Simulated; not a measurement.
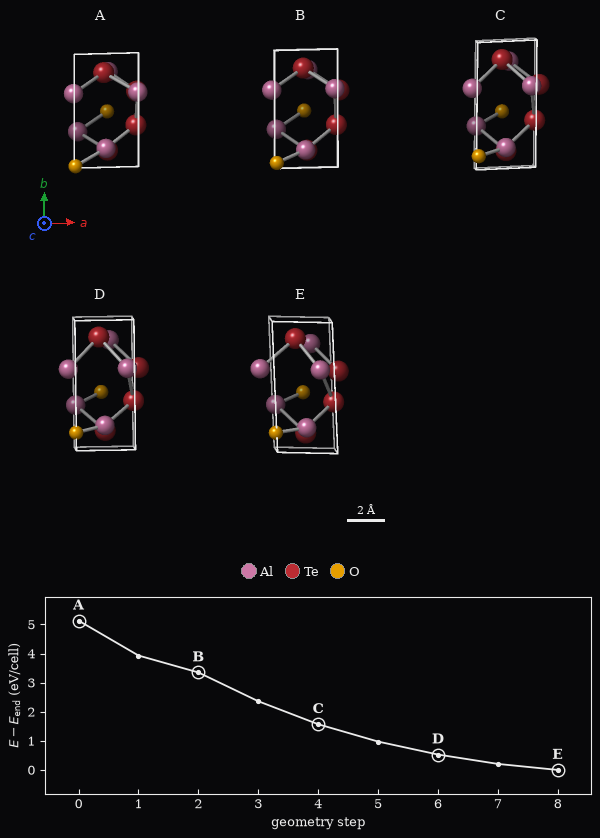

Frames of a relaxation of crystalline Al2Te2O (a generated structure, set up in P1) (coarse preliminary run), marked on the history of the run. The picture is a ball-and-stick view of the cell of the calculation, seen along the c axis.

Theory: DFT PBE, scalar-relativistic, plane waves, PAW. Settings: plane-wave cutoff 420 eV; k-point mesh 6 × 4 × 2; occupations gaussian; smearing width 0.2 eV; no spin polarisation; cell and atoms relaxed; force threshold 0.025 eV/Å; at most 60 steps.

Describe the path.

Answer. The run was cut off at its time limit before the relaxation converged, so the last structure is only a point on the way. The largest move relative to the cell is that of an O atom, 0.97 Å roughly along [−1 3 0]. By element the largest moves are O 0.97 Å, Al 0.72 Å, Te 0.65 Å. The volume changes by +8.0 %, with a 3.523 → 3.301 Å (−6.3 %), b 6.231 → 7.173 Å (+15.1 %), c 9.901 → 9.948 Å (+0.5 %), α 88.8° → 92.1°, β 88.3° → 86.0°, γ 88.5° → 93.6°. Among the contacts that change: Al–O 2.429 → 3.776 Å, Te–Te 3.396 → 4.327 Å, Al–O 2.354 → 3.185 Å, Te–Te 3.380 → 4.073 Å. Among the angles between lasting bonds that change: Te–Al–O 89.4° → 125.8°, Al–O–Al 176.5° → 146.4°, Te–Al–O 172.8° → 146.7°. The space group stays P1 (No. 1). The energy falls by 5.132 eV per cell of the calculation in 8 geometry steps. The largest force component goes from 3.8 to 0.45 eV/Å. Pressure: 6.67 GPa at the start and −0.35 GPa at the end. Cost: 4.7 min on 1 thread of Arm Neoverse V2, with other jobs on the host, peak memory 0.54 GiB. From step 0 to 2: a Te atom moves most (0.31 Å), volume +4.3 %, energy −1.781 eV per cell of the calculation. From step 2 to 4: an O atom moves most (0.41 Å), volume +1.3 %, energy −1.779 eV per cell of the calculation. From step 4 to 6: an O atom moves most (0.32 Å), volume −0.4 %, energy −1.042 eV per cell of the calculation. From step 6 to 8: an Al atom moves most (0.38 Å), volume +2.6 %, energy −0.530 eV per cell of the calculation.
